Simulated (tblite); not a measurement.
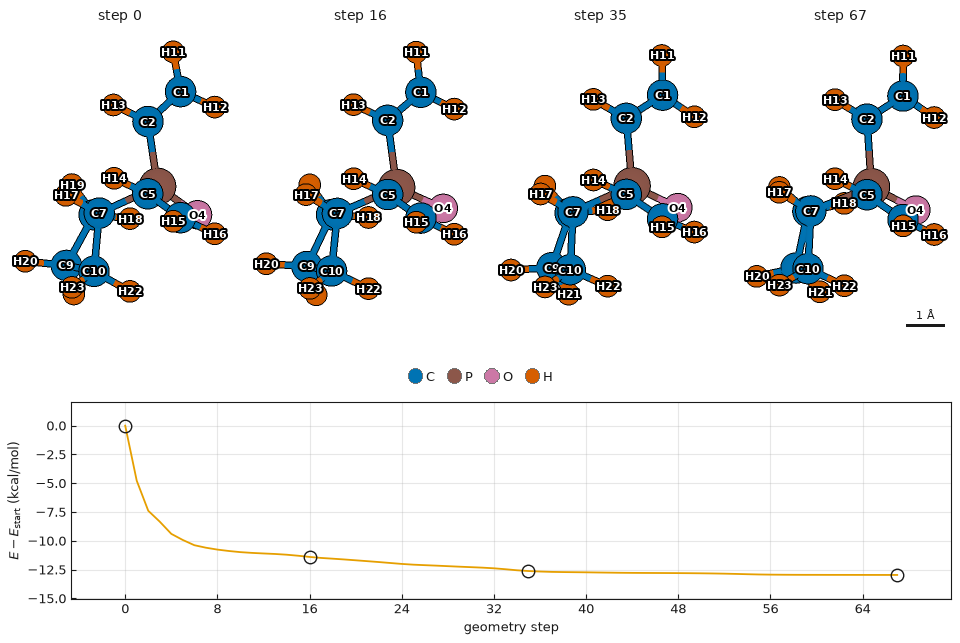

Frames of a relaxation of C₈H₁₃OP, marked on the history of the run. The picture is a ball-and-stick view, seen from a free direction.

Method: GFN2-xTB geometry optimisation, gas phase in tblite. 

> What happens along the run?

The atom that moves furthest after the best rigid fit is an H atom (0.70 Å). By element the largest moves are H 0.70 Å, C 0.28 Å, O 0.19 Å, P 0.16 Å. Near-neighbour distances that change, for instance: C–P 1.752 → 1.816 Å, O–P 1.511 → 1.465 Å, C–H 1.100 → 1.080 Å, C–C 1.555 → 1.536 Å. Among the angles between lasting bonds that change: O–P–C 101.7° → 114.4°, O–P–C 123.2° → 114.6°, C–P–O 121.4° → 114.6°. Over 67 geometry steps the energy falls by 13.0 kcal/mol. From step 0 to 16: the O atom moves most (0.29 Å), energy −11.4 kcal/mol. From step 16 to 35: an H atom moves most (0.33 Å), energy −1.22 kcal/mol. From step 35 to 67: an H atom moves most (0.31 Å), energy −0.34 kcal/mol.

| step | E − E(0), kcal/mol |
| --- | --- |
| 0 | 0.00 |
| 1 | -4.78 |
| 2 | -7.39 |
| 3 | -8.34 |
| 4 | -9.39 |
| 5 | -9.93 |
| 6 | -10.38 |
| 7 | -10.59 |
| 8 | -10.76 |
| 9 | -10.88 |
| 10 | -10.98 |
| 13 | -11.14 |
| 16 | -11.40 |
| 19 | -11.61 |
| 22 | -11.84 |
| 25 | -12.07 |
| 28 | -12.20 |
| 31 | -12.33 |
| 34 | -12.55 |
| 37 | -12.69 |
| 40 | -12.73 |
| 43 | -12.77 |
| 46 | -12.79 |
| 49 | -12.81 |
| 52 | -12.85 |
| 55 | -12.92 |
| 58 | -12.95 |
| 61 | -12.95 |
| 64 | -12.96 |
| 67 | -12.96 |

Cost: the GFN2-xTB geometry optimisation behind this (23 atoms in its input) needed 0.61 s on one thread of Arm Neoverse V2, with a peak memory of 0.18 GiB. The host was shared with other jobs, which can slow a run.
